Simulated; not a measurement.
# Hf5Be2: one candidate of a structure search, part 3 of 3

Where does this trial cell of Hf5Be2 go when cell and atoms are let free?

DFT PBE, scalar-relativistic, plane waves, PAW. The steps go on from the part before.

### Step 4. Full relaxation

The end of the coarse run is made exact in the group found at a tolerance of 0.06 Å and reduced to its primitive cell.

input.yaml

```yaml
crystal:
  lattice:
    - [0.0, 4.4149759273, 4.4149759273]
    - [4.4149759273, 0.0, 4.4149759273]
    - [4.4149759273, 4.4149759273, 0.0]
  atoms:
    - { symbol: Hf, position: [0.1388444887, 0.5834665339, 0.1388444887] }
    - { symbol: Hf, position: [0.1388444887, 0.1388444887, 0.1388444887] }
    - { symbol: Hf, position: [0.5834665339, 0.1388444887, 0.1388444887] }
    - { symbol: Hf, position: [0.1388444887, 0.1388444887, 0.5834665339] }
    - { symbol: Hf, position: [0.5, 0.5, 0.5] }
    - { symbol: Be, position: [0.75, 0.75, 0.75] }
    - { symbol: Be, position: [0.0, 0.0, 0.0] }
basis:
  ecutwfc: 420
kpoints:
  mp_grid: { grid: [8, 8, 8] }
hamiltonian:
  xc: pbe
scf:
  occupations: { method: gaussian, width: 0.1 }
output:
  forces: true
  stress: true
  eigenvalues: true
  write_density: true
  write_potential: true
  elf: true
  volumetric_format: npy
relax:
  adjacent_minimum: "off"
  f_tol: 0.01
  max_steps: 80
  cell: { stress_tol: 0.05 }
```

Command:

```bash
dft run input.yaml --threads 1 --pin off --max-ram 2560MiB --backend cpu --events-out ev --progress --plain --runs-dir out
```

Output:

```text
Warning: RAYON_NUM_THREADS=1 ignored (pool sized by the plan → 1); use --threads N
Engine: dft, x86_64-unknown-linux-gnu
Pseudopotentials: kind: paw
Pseudopotential: Hf, paw, valence charge 26, recommended cutoff 420 eV (normal), Hf.paw
Pseudopotential: Be, paw, valence charge 2, recommended cutoff 420 eV (normal), Be.paw
Functional definition: PBE
  parameter kappa = 0.804
  parameter beta = 0.06672455060314922
  exchange = pbe_x(kappa = kappa, mu = beta*pi^2/3)
  correlation = pbe_c(beta = beta)
Crystal: 7 atoms, lattice volume = 172.114 Å³
Basis set: ecut = 420 eV, 3383 PW (Γ), exchange–correlation on 90×90×90 points (8 copies of the dense FFT grid, shifted against one another)
Bands: 81, of which v1, the nominal top of the filled ones, is band 67 counted from 1 (66 counted from 0)
Symmetry: 24 space group operations
Space group: F-43m (ITA 216), of the structure as read, at distance tolerance 5.6e-5 Å
k-points: 29 of 512 (time reversal used)
Non-local potential: Hf, projectors of the file, l = 0: 3, l = 1: 2, l = 2: 2, l = 3: 3
Non-local potential: Be, projectors of the file, l = 0: 2, l = 1: 2, l = 2: 1
PAW form: soft (Blöchl's): semilocal exchange-correlation on the pseudo side does not see the compensation charge
PAW one-centre angular grid: Hf, 590 points (default); XC on 64 Gauss nodes
PAW one-centre angular grid: Be, 110 points (default); XC on 64 Gauss nodes
Initial density: superposition of atomic densities (neutral atoms: chi_scale 0, normalization atom), corrected by the library's trained network
Initial wavefunctions: pseudopotential atomic-orbital guess
Functional: x = pbe(κ = 0.804, μ = 0.2195149727645171), c = pbe(β = 0.06672455060314922)
SCF iter   1: F=—  HF=-78781.622376 eV  |F-HF|=—  |Δ(HF+E_count)|=         —  Δρ=6.54e-3  dr2=1.91e-1  ethr=1.77e-3  ⟨swp⟩=5.9  Hψ=7872  notcnv=0
preconditioner: auto → Kerker (q_TF=auto, 2.617 Å⁻¹)  [metal: Δε(μ)=0.032 eV  Ē_g=16.508 eV  σ=0.100 eV  W_gap=0.18  n_scr=58 (ndim 8)  ℏωp=31.5 eV  f_vac=0.000  D(μ)=7.97/eV (n_scr^D=64)]
SCF iter   2: F=—  HF=-78781.600601 eV  |F-HF|=—  |Δ(HF+E_count)|=   2.18e-2  Δρ=4.33e-3  dr2=8.37e-2  ethr=1.42e-4  ⟨swp⟩=1.0  Hψ=2726  notcnv=0
SCF iter   3: F=—  HF=-78781.594044 eV  |F-HF|=—  |Δ(HF+E_count)|=   6.56e-3  Δρ=1.66e-3  dr2=8.77e-3  ethr=6.25e-5  ⟨swp⟩=2.0  Hψ=3664  notcnv=0
SCF iter   4: F=—  HF=-78781.586398 eV  |F-HF|=—  |Δ(HF+E_count)|=   7.65e-3  Δρ=9.59e-4  dr2=3.85e-3  ethr=6.54e-6  ⟨swp⟩=3.0  Hψ=4350  notcnv=0
SCF iter   5: F=—  HF=-78781.585942 eV  |F-HF|=—  |Δ(HF+E_count)|=   4.56e-4  Δρ=4.46e-4  dr2=7.33e-4  ethr=2.87e-6  ⟨swp⟩=2.0  Hψ=2559  notcnv=0
SCF iter   6: F=—  HF=-78781.585815 eV  |F-HF|=—  |Δ(HF+E_count)|=   1.26e-4  Δρ=1.31e-4  dr2=4.85e-5  ethr=5.47e-7  ⟨swp⟩=2.0  Hψ=3576  notcnv=0
SCF iter   7: F=—  HF=-78781.585996 eV  |F-HF|=—  |Δ(HF+E_count)|=   1.81e-4  Δρ=9.63e-5  dr2=3.11e-5  ethr=3.62e-8  ⟨swp⟩=2.0  Hψ=4304  notcnv=0  defer=120
SCF iter   8: F=—  HF=-78781.585971 eV  |F-HF|=—  |Δ(HF+E_count)|=   2.53e-5  Δρ=3.35e-5  dr2=3.12e-6  ethr=2.32e-8  ⟨swp⟩=2.0  Hψ=4132  notcnv=0  defer=120
SCF iter   9: F=—  HF=-78781.585970 eV  |F-HF|=—  |Δ(HF+E_count)|=   4.04e-7  Δρ=8.88e-6  dr2=2.88e-7  ethr=2.33e-9  ⟨swp⟩=2.0  Hψ=4163  notcnv=0  defer=120
SCF iter  10: F=-78781.585970 eV  HF=-78781.585970 eV  |F-HF|=2.71e-8  |Δ(HF+E_count)|=   2.18e-8  Δρ=3.32e-6  dr2=2.62e-8  ethr=7.46e-11  ⟨swp⟩=14.0  Hψ=17981  notcnv=0
SCF 1 converged in 10 iterations: F = -78781.585970 eV  dr2 = 2.62e-8
relax step   1: F+E_penalty+E_count = -78781.58597037 eV  Δ(F+E_penalty+E_count) = +0.000e0 eV  max|allowed force component| = 4.135e-3 eV/Å  Δτ_max = 0.0000 Å  P = -0.057 GPa  Ω = 172.114 Å³  (10 SCF iters, dr2 threshold 1.00e-7 eV, accepted)
Crystal: 7 atoms, lattice volume = 171.866 Å³
Initial density: handed on by an earlier stage of this run
Initial wavefunctions: those handed on with the density
iter 1 solved again at ethr=2.53e-7 eV; its pass at ethr=3.10e-3 eV (dr2=3.39e-4 eV) is discarded
SCF iter   1: F=—  HF=-78781.585905 eV  |F-HF|=—  |Δ(HF+E_count)|=         —  Δρ=2.13e-4  dr2=3.31e-4  ethr=2.53e-7  ⟨swp⟩=2.0  Hψ=8507  notcnv=0
preconditioner: auto → Kerker (q_TF=auto, 2.617 Å⁻¹)  [metal: Δε(μ)=0.025 eV  Ē_g=16.550 eV  σ=0.100 eV  W_gap=0.14  n_scr=58 (ndim 8)  ℏωp=31.5 eV  f_vac=0.000  D(μ)=8.05/eV (n_scr^D=64)]
SCF iter   2: F=—  HF=-78781.585872 eV  |F-HF|=—  |Δ(HF+E_count)|=   3.29e-5  Δρ=8.50e-5  dr2=4.25e-5  ethr=2.47e-7  ⟨swp⟩=1.4  Hψ=2367  notcnv=0
SCF iter   3: F=—  HF=-78781.585884 eV  |F-HF|=—  |Δ(HF+E_count)|=   1.15e-5  Δρ=3.85e-5  dr2=9.48e-6  ethr=3.17e-8  ⟨swp⟩=2.0  Hψ=3685  notcnv=0
SCF iter   4: F=—  HF=-78781.586006 eV  |F-HF|=—  |Δ(HF+E_count)|=   1.22e-4  Δρ=2.16e-5  dr2=2.39e-6  ethr=7.08e-9  ⟨swp⟩=2.0  Hψ=4285  notcnv=0
SCF iter   5: F=—  HF=-78781.586006 eV  |F-HF|=—  |Δ(HF+E_count)|=   4.85e-7  Δρ=6.45e-6  dr2=1.33e-7  ethr=1.79e-9  ⟨swp⟩=2.0  Hψ=2683  notcnv=0
SCF iter   6: F=—  HF=-78781.586006 eV  |F-HF|=—  |Δ(HF+E_count)|=   2.29e-8  Δρ=2.59e-6  dr2=1.13e-8  ethr=9.93e-11  ⟨swp⟩=2.0  Hψ=4299  notcnv=0
SCF iter   7: F=-78781.586006 eV  HF=-78781.586006 eV  |F-HF|=1.06e-9  |Δ(HF+E_count)|=   4.83e-9  Δρ=5.85e-7  dr2=1.10e-9  ethr=6.05e-12  ⟨swp⟩=7.3  Hψ=14196  notcnv=0
SCF 2 converged in 7 iterations: F = -78781.586006 eV  dr2 = 1.10e-9
relax step   2: F+E_penalty+E_count = -78781.58600560 eV  Δ(F+E_penalty+E_count) = -3.523e-5 eV  max|allowed force component| = 1.496e-2 eV/Å  Δτ_max = 0.0008 Å  P = +0.035 GPa  Ω = 171.866 Å³  energy of the carried Pulay correction = +4.879e-5 eV  (7 SCF iters, dr2 threshold 8.11e-9 eV, rejected (line search))
Crystal: 7 atoms, lattice volume = 171.994 Å³
iter 1 solved again at ethr=1.35e-7 eV; its pass at ethr=3.10e-3 eV (dr2=1.81e-4 eV) is discarded
SCF iter   1: F=—  HF=-78781.585876 eV  |F-HF|=—  |Δ(HF+E_count)|=         —  Δρ=1.69e-4  dr2=1.78e-4  ethr=1.35e-7  ⟨swp⟩=2.0  Hψ=8349  notcnv=0
preconditioner: auto → Kerker (q_TF=auto, 2.617 Å⁻¹)  [metal: Δε(μ)=0.027 eV  Ē_g=16.549 eV  σ=0.100 eV  W_gap=0.15  n_scr=58 (ndim 8)  ℏωp=31.5 eV  f_vac=0.000  D(μ)=8.07/eV (n_scr^D=64)]
SCF iter   2: F=—  HF=-78781.585854 eV  |F-HF|=—  |Δ(HF+E_count)|=   2.23e-5  Δρ=7.14e-5  dr2=2.77e-5  ethr=1.33e-7  ⟨swp⟩=1.8  Hψ=2393  notcnv=0
SCF iter   3: F=—  HF=-78781.585879 eV  |F-HF|=—  |Δ(HF+E_count)|=   2.49e-5  Δρ=2.79e-5  dr2=4.61e-6  ethr=2.06e-8  ⟨swp⟩=2.0  Hψ=3702  notcnv=0
SCF iter   4: F=—  HF=-78781.586022 eV  |F-HF|=—  |Δ(HF+E_count)|=   1.43e-4  Δρ=1.47e-5  dr2=1.00e-6  ethr=3.44e-9  ⟨swp⟩=2.0  Hψ=4297  notcnv=0
SCF iter   5: F=—  HF=-78781.586022 eV  |F-HF|=—  |Δ(HF+E_count)|=   1.77e-7  Δρ=4.93e-6  dr2=8.25e-8  ethr=7.48e-10  ⟨swp⟩=2.0  Hψ=2675  notcnv=0
SCF iter   6: F=—  HF=-78781.586022 eV  |F-HF|=—  |Δ(HF+E_count)|=   1.28e-8  Δρ=1.56e-6  dr2=5.30e-9  ethr=6.16e-11  ⟨swp⟩=2.0  Hψ=4299  notcnv=0
SCF iter   7: F=—  HF=-78781.586022 eV  |F-HF|=—  |Δ(HF+E_count)|=   3.41e-9  Δρ=1.01e-6  dr2=1.81e-9  ethr=3.96e-12  ⟨swp⟩=2.6  Hψ=4361  notcnv=0
SCF iter   8: F=—  HF=-78781.586022 eV  |F-HF|=—  |Δ(HF+E_count)|=   1.16e-9  Δρ=3.40e-7  dr2=3.30e-10  ethr=1.35e-12  ⟨swp⟩=2.0  Hψ=4294  notcnv=0
SCF iter   9: F=-78781.586022 eV  HF=-78781.586022 eV  |F-HF|=0.00e0  |Δ(HF+E_count)|=  1.16e-10  Δρ=1.15e-7  dr2=3.62e-11  ethr=1.00e-12  ⟨swp⟩=6.4  Hψ=12221  notcnv=0
SCF 3 converged in 9 iterations: F = -78781.586022 eV  dr2 = 3.62e-11
relax step   3: F+E_penalty+E_count = -78781.58602159 eV  Δ(F+E_penalty+E_count) = -5.122e-5 eV  max|allowed force component| = 2.640e-3 eV/Å  Δτ_max = 0.0000 Å  P = -0.016 GPa  Ω = 171.994 Å³  energy of the carried Pulay correction = +2.357e-5 eV  (9 SCF iters, accepted)
Initial wavefunctions: pseudopotential atomic-orbital guess (no wavefunctions were taken with the density)
iter 1 solved again at ethr=3.87e-6 eV; its pass at ethr=3.10e-3 eV (dr2=5.19e-3 eV) is discarded
SCF iter   1: F=—  HF=-78781.585811 eV  |F-HF|=—  |Δ(HF+E_count)|=         —  Δρ=1.48e-6  dr2=1.52e-9  ethr=3.87e-6  ⟨swp⟩=2.9  Hψ=12452  notcnv=0
eigensolver tolerance schedule: the retry pair's looser diagonalisation over-reported the residual by 3421914.26 of it (diagonalisation noise at an unbounded share of the residual, at the tolerance the schedule requests for it); recorded, not acted on — ethr = c·dr2/N_el stays at c = 1.0e-1
preconditioner: auto → Kerker (q_TF=auto, 2.617 Å⁻¹)  [metal: Δε(μ)=0.026 eV  Ē_g=16.550 eV  σ=0.100 eV  W_gap=0.14  n_scr=58 (ndim 8)  ℏωp=31.5 eV  f_vac=0.000  D(μ)=8.07/eV (n_scr^D=64)]
SCF iter   2: F=—  HF=-78781.585986 eV  |F-HF|=—  |Δ(HF+E_count)|=   1.75e-4  Δρ=9.65e-7  dr2=1.02e-9  ethr=1.13e-12  ⟨swp⟩=4.4  Hψ=8274  notcnv=0
SCF iter   3: F=—  HF=-78781.585986 eV  |F-HF|=—  |Δ(HF+E_count)|=   1.21e-9  Δρ=5.80e-7  dr2=2.12e-10  ethr=1.00e-12  ⟨swp⟩=2.6  Hψ=4355  notcnv=0
SCF iter   4: F=-78781.585986 eV  HF=-78781.585986 eV  |F-HF|=2.91e-11  |Δ(HF+E_count)|=  2.91e-11  Δρ=2.43e-7  dr2=4.06e-11  ethr=1.00e-12  ⟨swp⟩=6.8  Hψ=12448  notcnv=0
SCF 4 converged in 4 iterations: F = -78781.585986 eV  dr2 = 4.06e-11
relax step   4: F+E_penalty+E_count = -78781.58598605 eV  Δ(F+E_penalty+E_count) = +3.553e-5 eV  max|allowed force component| = 2.630e-3 eV/Å  Δτ_max = 0.0000 Å  P = -0.016 GPa  Ω = 171.994 Å³  stress off target by 1.56e-2 GPa  SCF on the basis re-selected at this cell (its energy is not comparable with the rows above)  (4 SCF iters)
basis re-selected at this cell: Δ(F+E_penalty+E_count) = +3.553e-5 eV, ΔP = +0.000 GPa vs the last step (what re-selecting the basis moved, of the pressure what is left beyond the Pulay correction that the steps carried, after the strain that the cell walked since its last selection, with what the two solves' SCF thresholds leave and, on support functions, any second-order correction that the steps lacked; it is no measure of the basis error at this ecutwfc). This SCF's stress stands 1.56e-2 GPa from its target on what of the cell is left free (relax.cell.stress_tol is 5.00e-2 GPa) and its largest allowed force component is 2.63e-3 eV/Å (relax.f_tol is 1.00e-2 eV/Å): within both
SCF converged after 4 iterations
Free energy (F): -78781.585986 eV
Harris-Foulkes:  -78781.585986 eV  (|F-HF|=2.91e-11)
Internal energy: -78781.545659 eV  (E = F + TS)
E sigma→0 (E₀):  -78781.565822 eV
Entropy (-TS):   -0.040327 eV (-5.761 meV/atom)
Fermi energy:    12.525693 eV
--- Per-component energies (eV) ---
  E_band       = -729.851445
  E_kinetic    = 2153.406693
  E_local      = -34363.617710  (includes V_loc(G=0)·N_el)
  E_nonlocal   = -6210.638946
  E_hartree    = 15972.283565
  E_xc         = -1531.716529
  E_vxc        = -1361.459733  (∫ρ·V_xc dr)
  E_paw        = -34757.778628  (= ΣΔE_a)
  E_vpaw       = 7107.890648  (= ΣTr[D̂ρ^β])
  E_aug_tail   = -0.000007  (compensation charges beyond the density's cutoff)
  E_ewald      = -20043.484097
  E_smearing   = -0.040327  (= −TS)
  E_closure    = -0.000000  (closes the sum)
  Σ components = -78781.585986   (vs F -78781.585986, Δ=0.00e0)
--- Forces (eV/Å), atoms counted from 1 ---
  atom   1  Hf    -0.00262952     0.00262952    -0.00262952
  atom   2  Hf     0.00262952     0.00262952     0.00262952
  atom   3  Hf     0.00262952    -0.00262952    -0.00262952
  atom   4  Hf    -0.00262952    -0.00262952     0.00262952
  atom   5  Hf     0.00000000    -0.00000000    -0.00000000
  atom   6  Be     0.00000000     0.00000000    -0.00000000
  atom   7  Be     0.00000000     0.00000000    -0.00000000
  max |Σ_I F_I| component: 1.22e-16 eV/Å
--- Stress (GPa, compression-positive) ---
       -0.015580       0.000000       0.000000
        0.000000      -0.015580       0.000000
        0.000000      -0.000000      -0.015580
  P = ⅓ Tr σ = -0.0156 GPa (-0.156 kbar)
--- Band table (eV; the first three rows and the last of 29) ---
  k-point 0: bands = ["-50.4564", "-49.1504", "-49.0393", "-49.0393", "-49.0393", "-18.9779", "-18.9779", "-18.9779", "-18.6453", "-18.1071", "-18.1071", "-18.1071", "-17.9391", "-17.9391", "-17.5187", "-17.5187", "-17.5187", "-17.3719", "-17.3719", "-17.3719", "-0.4433", "-0.4433", "-0.4433", "-0.4320", "-0.4320", "-0.4320", "-0.4177", "0.8889", "0.9098", "0.9098", "0.9098", "0.9150", "0.9150", "0.9164", "0.9164", "0.9164", "0.9173", "0.9262", "0.9262", "0.9262", "0.9415", "0.9461", "0.9461", "0.9461", "0.9861", "0.9861", "0.9899", "0.9899", "0.9899", "0.9904", "0.9904", "0.9904", "1.0211", "1.0211", "1.0211", "6.1561", "8.8532", "9.8781", "9.8781", "9.8781", "11.2428", "11.2428", "11.2428", "12.2858", "12.2858", "12.3747", "12.3747", "12.3747", "12.7091", "13.5220", "13.5220", "14.6685", "15.5861", "15.5861", "15.5861", "15.9650", "15.9650", "15.9650", "16.1627", "16.1627", "16.5002"]
  k-point 1: bands = ["-50.4564", "-49.1498", "-49.0399", "-49.0393", "-49.0393", "-18.9779", "-18.9779", "-18.9776", "-18.6345", "-18.1037", "-18.1017", "-18.1017", "-17.9365", "-17.9365", "-17.5246", "-17.5246", "-17.5187", "-17.3895", "-17.3748", "-17.3748", "-0.4433", "-0.4433", "-0.4433", "-0.4320", "-0.4320", "-0.4320", "-0.4177", "0.8895", "0.9100", "0.9105", "0.9105", "0.9157", "0.9157", "0.9165", "0.9165", "0.9168", "0.9176", "0.9262", "0.9271", "0.9271", "0.9412", "0.9454", "0.9463", "0.9463", "0.9855", "0.9855", "0.9883", "0.9895", "0.9895", "0.9899", "0.9899", "0.9903", "1.0190", "1.0190", "1.0211", "6.2729", "8.9207", "9.8571", "9.9309", "9.9309", "10.9752", "11.3243", "11.3243", "12.2478", "12.2927", "12.2927", "12.3905", "12.3905", "12.9736", "13.4382", "13.4382", "14.4705", "15.4042", "15.4937", "15.4937", "15.8795", "15.8795", "15.9946", "16.1417", "16.1417", "16.4702"]
  k-point 2: bands = ["-50.4564", "-49.1484", "-49.0414", "-49.0393", "-49.0393", "-18.9780", "-18.9780", "-18.9769", "-18.6078", "-18.0937", "-18.0886", "-18.0886", "-17.9291", "-17.9291", "-17.5407", "-17.5407", "-17.5186", "-17.4343", "-17.3811", "-17.3811", "-0.4433", "-0.4433", "-0.4433", "-0.4320", "-0.4320", "-0.4320", "-0.4177", "0.8910", "0.9108", "0.9122", "0.9122", "0.9164", "0.9164", "0.9174", "0.9174", "0.9177", "0.9183", "0.9262", "0.9298", "0.9298", "0.9406", "0.9435", "0.9467", "0.9467", "0.9830", "0.9830", "0.9845", "0.9885", "0.9885", "0.9895", "0.9895", "0.9900", "1.0137", "1.0137", "1.0211", "6.6042", "9.0012", "9.8402", "10.0632", "10.0632", "10.5655", "11.5534", "11.5534", "11.9732", "12.2057", "12.2057", "12.5692", "12.5692", "13.0395", "13.2417", "13.2417", "14.3375", "15.0988", "15.0988", "15.1487", "15.6237", "15.6237", "16.0099", "16.0174", "16.0174", "16.4006"]
  k-point 28: bands = ["-50.4564", "-49.1448", "-49.0451", "-49.0393", "-49.0393", "-18.9779", "-18.9775", "-18.9759", "-18.5364", "-18.0856", "-18.0612", "-18.0320", "-17.9279", "-17.9038", "-17.5721", "-17.5570", "-17.5500", "-17.4938", "-17.4234", "-17.4187", "-0.4432", "-0.4432", "-0.4432", "-0.4321", "-0.4321", "-0.4320", "-0.4176", "0.8953", "0.9136", "0.9152", "0.9160", "0.9167", "0.9172", "0.9179", "0.9194", "0.9205", "0.9260", "0.9288", "0.9340", "0.9348", "0.9391", "0.9415", "0.9468", "0.9488", "0.9763", "0.9774", "0.9796", "0.9807", "0.9867", "0.9870", "0.9879", "0.9895", "1.0047", "1.0082", "1.0089", "8.4165", "8.5537", "9.3302", "9.4311", "11.0316", "11.1810", "11.2502", "11.6719", "11.7851", "11.7886", "11.9691", "12.2828", "12.8295", "13.0470", "13.3172", "13.5439", "13.5640", "13.9908", "14.0480", "14.3369", "15.2137", "15.5905", "15.6766", "16.2344", "16.4437", "16.5734"]
--- Relaxed structure (3 steps of the walk, 2 accepted, 1 SCFs on fresh bases) ---
  F+E_penalty+E_count = -78781.58598605 eV   max|allowed force component| = 2.630e-3 eV/Å   (the final SCF, on the basis selected at the relaxed cell)
  cell:  # Å, volume = 171.9941 Å³
    - [-1.9107645123358464e-34, 4.413954228405792, 4.413954228405792]
    - [4.413954228405792, 1.7833802115134566e-34, 4.413954228405792]
    - [4.413954228405792, 4.413954228405792, -2.4203017156254057e-34]
  atoms:
    - { symbol: Hf, position: [0.1388460559397794, 0.583461832180662, 0.1388460559397794] }
    - { symbol: Hf, position: [0.1388460559397794, 0.1388460559397794, 0.1388460559397794] }
    - { symbol: Hf, position: [0.583461832180662, 0.1388460559397794, 0.1388460559397794] }
    - { symbol: Hf, position: [0.1388460559397794, 0.1388460559397794, 0.583461832180662] }
    - { symbol: Hf, position: [0.5, 0.5, 0.5] }
    - { symbol: Be, position: [0.7500000000000001, 0.7500000000000001, 0.7500000000000001] }
    - { symbol: Be, position: [-1.6444670423132274e-22, 2.740778403852828e-22, 3.2429538150485268e-34] }
```

Wall time 57 s (1 thread of AMD EPYC 9R45 (Zen 5), shared host); peak memory 0.67 GiB.

The steps of the relaxation:

| step | energy from step 1 (eV/cell) | largest force component (eV/Å) | pressure (GPa) | volume (Å³) |
| --- | --- | --- | --- | --- |
| 1 | 0.0000 | 0.0041 | -0.06 | 172.11 |
| 2 | 0.0000 | 0.0150 | 0.04 | 171.87 |
| 3 | -0.0001 | 0.0026 | -0.02 | 171.99 |
| 4 | 0.0000 | 0.0026 | -0.02 | 171.99 |

Step 1 is the start. Step 4 repeats the geometry before it on a plane-wave basis chosen anew for that cell, so its energy need not be comparable with the rows above. Step 2 was tried and not accepted.

Lengths and angles in the start's conventional setting:

|  | before | after | change |
| --- | --- | --- | --- |
| a (Å) | 8.830 | 8.828 | 0.0 % |
| b (Å) | 8.830 | 8.828 | 0.0 % |
| c (Å) | 8.830 | 8.828 | 0.0 % |
| volume (Å³/atom) | 24.59 | 24.57 | -0.1 % |
| shortest distance (Å) | 2.123 | 2.123 | 0.0 % |
| space group (0.01 Å) | F-43m | F-43m | same |

Forces and stress were held to the start's 24 operations: a distortion of lower symmetry was not tested.

Axes a, b and c in the maps are those of this run's conventional cell (a, b, c = 8.828, 8.828, 8.828 Å).

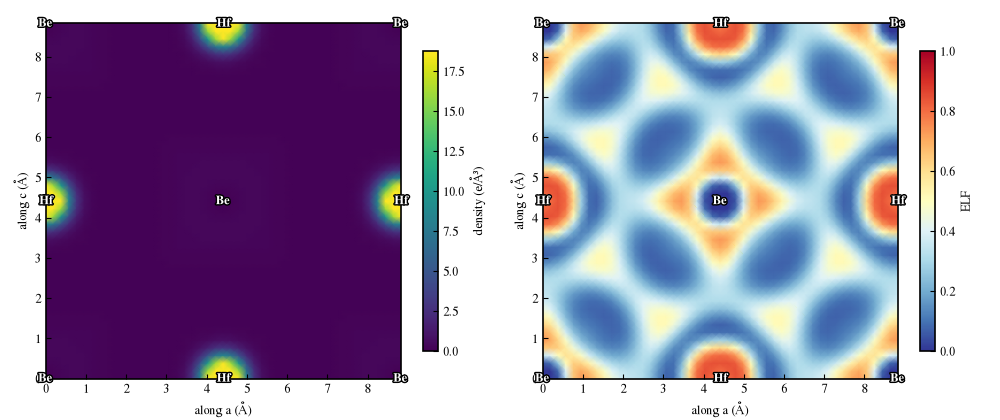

Density (left) and ELF (right) in a lattice plane of the grid's cell (edges 8.83 and 8.83 Å, at 0.000 of the third edge), which holds Hf and Be. Only atoms in the plane are labelled; the density scale stops at 18.76 e/Å³. Both are smooth fields of the valence electrons: close to the nuclei they are not physical.

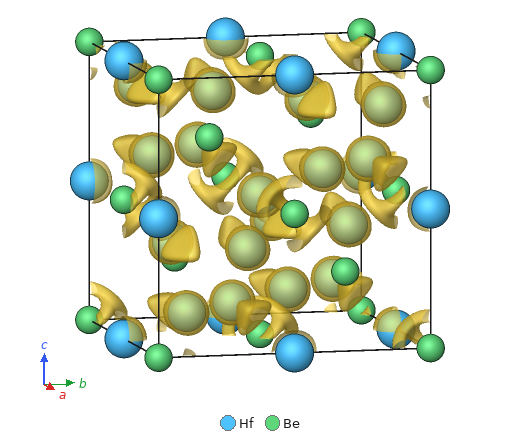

Surface of ELF = 0.68, drawn in one cell.

Maxima of ELF outside the ion cores: 0.81 between the atoms, 2.0 Å from Hf; 0.74 beside Be, off the lines to its neighbours, 1.0 Å from Be; 0.64 in the shell around Be, 1.1 Å from Be.

### Step 5. What came out

The summary covers parts 1 to 3. Changes of volume or cell count from the first structure of part 1.

| quantity | value |
| --- | --- |
| symmetry at the end (tolerance 0.05 Å) | space group F-43m (No. 216) |
| conventional cell | a = 8.828 Å, b = 8.828 Å, c = 8.828 Å, α = 90.00°, β = 90.00°, γ = 90.00° |
| volume | 24.57 Å³/atom |
| energy over the elements | +1.54 eV/atom |
| gap on the mesh | none (metal) |

**Reading.** The space group F-43m (No. 216) is kept, and the volume per atom grows by 44.9 % from the first guess. The formation energy is positive, so the separate elements lie lower. No finished test with a distortion of lower symmetry is shown, so the end may be a saddle point. The runs treat Hf without spin-orbit coupling.
